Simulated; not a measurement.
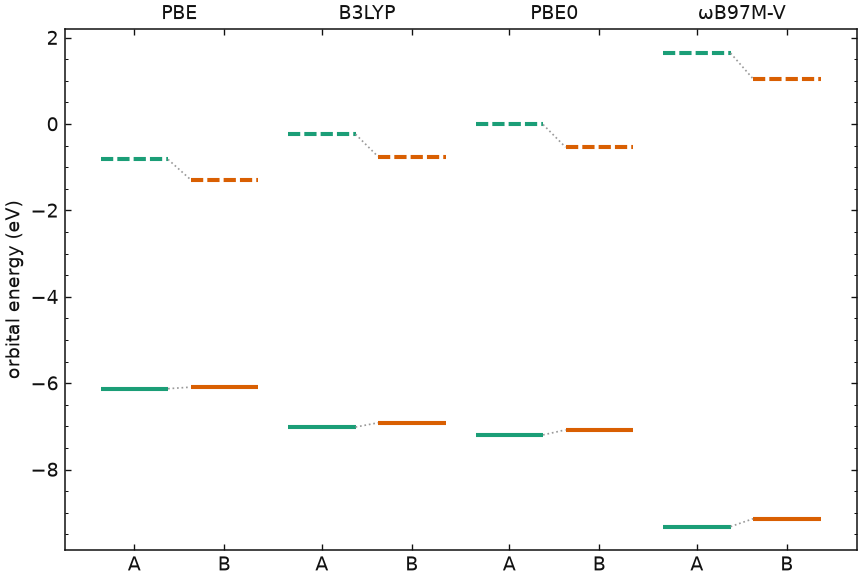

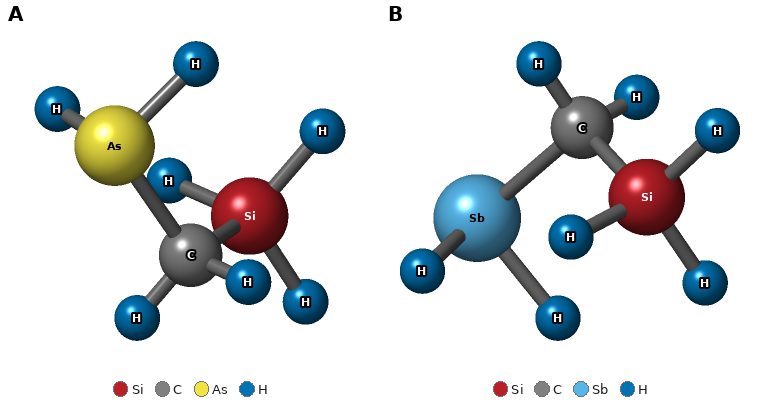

One change: A, CH₇AsSi (SMILES [SiH3]C[AsH2]), becomes B, CH₇SbSi (SMILES [SiH3][CH2][SbH2]). AsH₂ on C is replaced by SbH₂. HOMO (solid) and LUMO (dashed) computed in def2-TZVPP at PBE0-D4/def2-TZVP geometries, both minima by their frequencies, gas phase. Empty levels above zero depend strongly on the basis.

What does the change do to HOMO and LUMO?

PBE: the HOMO rises by 0.04 eV, the LUMO falls by 0.47 eV, and the separation goes from 5.31 to 4.81 eV. B3LYP: the HOMO rises by 0.10 eV, the LUMO falls by 0.52 eV, and the separation goes from 6.78 to 6.16 eV. PBE0: the HOMO rises by 0.12 eV, the LUMO falls by 0.53 eV, and the separation goes from 7.19 to 6.55 eV. ωB97M-V: the HOMO rises by 0.18 eV, the LUMO falls by 0.59 eV, and the separation goes from 10.96 to 10.19 eV.

Do the functionals agree on the effect?

They agree on the direction for both levels; the HOMO shift lies between 0.04 and 0.18 eV and the LUMO shift between −0.59 and −0.47 eV, while the separations themselves differ by up to 5.7 eV between functionals.

Note: core potentials past krypton; spin-orbit coupling is left out, and with Sb it can shift these values.
